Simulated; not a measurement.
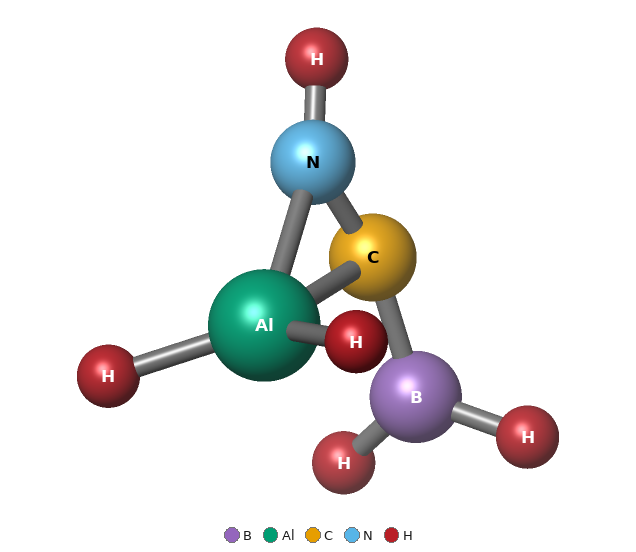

Computed geometry: PBE0-D4/def2-TZVP optimisation. No frequency run is at hand to confirm it as a minimum. Level of theory: RKS PBE0-D4/def2-TZVPP.

Computed properties:

The species is CH₅AlBN.
- HOMO energy (Kohn–Sham orbital): −7.38 eV
- LUMO energy (Kohn–Sham orbital): −1.22 eV
- HOMO–LUMO gap: 6.16 eV
- dispersion correction: −13.7 kJ/mol

Timing: the PBE0-D4/def2-TZVPP run behind this (9 atoms in its input) took 3 s on 2 threads of Arm Neoverse V2. The host was shared, so the time is rough. The program was a development build.
